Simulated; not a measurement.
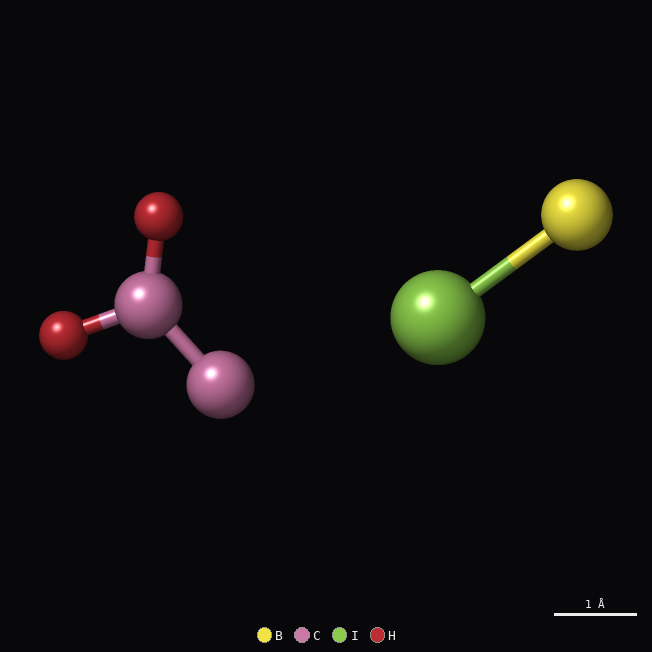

A ball-and-stick model of a molecule. Every bond is drawn as one stick, whatever its order.

The geometry was computed by an optimisation with PBE-D4/def2-SVP. No frequency run is at hand to confirm it as a minimum.

What does the picture show?

It has 6 atoms: 2 carbon, 2 hydrogen, 1 boron and 1 iodine (C2H2BI). Judged by distances it falls into 2 fragments: BI, C2H2. The point group is Cs. All atoms lie on one plane. Coordination: 1 C trigonal planar.

Cost: the calculation behind this (6 atoms in its input) took 42 s of wall time on 2 threads of Arm Neoverse V2. The host was shared with other jobs. The program was a development build.
